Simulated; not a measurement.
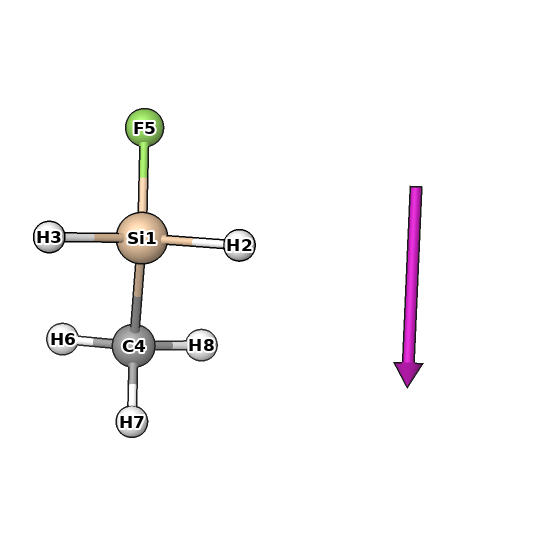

The arrow beside the molecule shows the direction of the dipole moment, from the negative to the positive end (its length means nothing). The computed structure is the end point of a PBE0-D4/def2-TZVP optimisation. Properties computed with RKS PBE0-D4/def2-TZVP.

How large is the dipole moment?

1.74 D; it points from the side of F5 to the side of H7 (the outermost atoms at the two ends).

The PBE0-D4/def2-TZVP vibrational analysis behind this (8 atoms in its input) took 57 s of wall time on 2 threads of Arm Neoverse V2. The host was shared, so the time is rough. The program was a development build.
